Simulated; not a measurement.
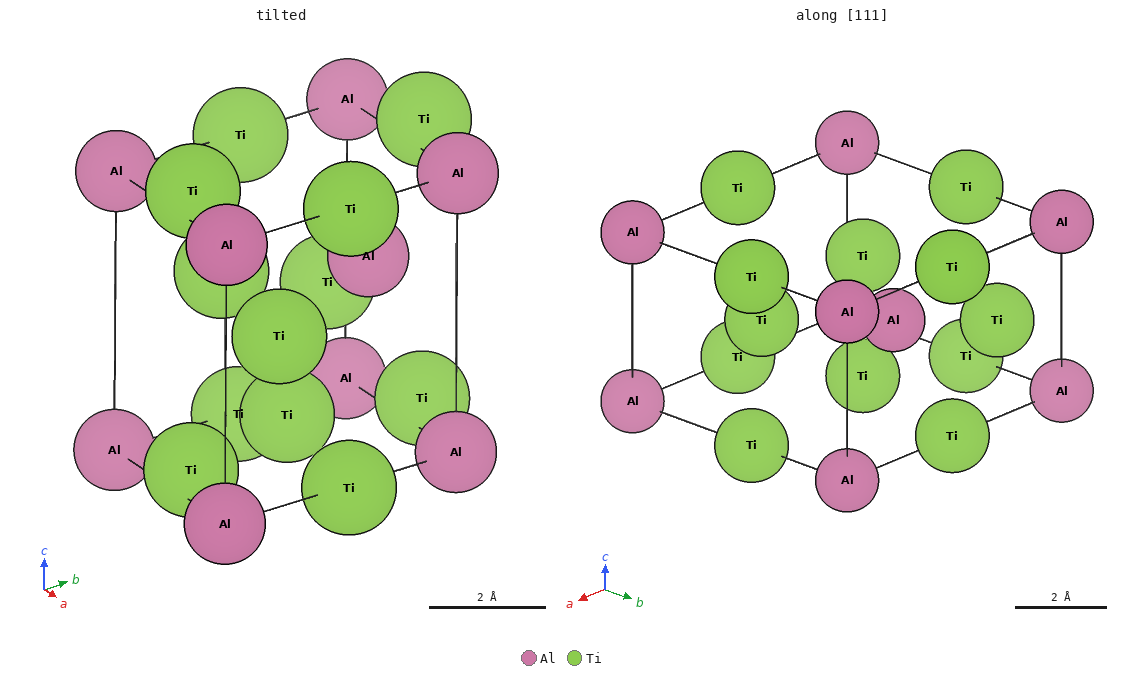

Crystal structure, spheres-only style, seen slightly off an axis and along [111]. Thin lines show the simulation cell, with boundary atoms drawn in all their periodic places. A few atoms beyond the faces are included. Cell: a = 5.679 Å, b = 5.594 Å, c = 4.982 Å, α = 87.21°, β = 88.92°, γ = 114.72°.

Describe the arrangement of the atoms.

- Formula: Ti3Al.
- No point symmetry survives, so the space group is P1.
- The atoms show no order inside the cell.
- There are 8 atoms in the cell: 6 Ti, 2 Al.

Provenance: a made-up disordered cell; not relaxed. The program was used for an electronic-structure calculation on it.

At this level of theory the cell isn't at rest (force components up to 2.0 eV/Å), so its distances can differ from those at equilibrium, the more so the softer the solid.

The run behind this (8 atoms in its input) took 2.6 min (wall time) on 2 threads (processor not recorded). The program was a development build.
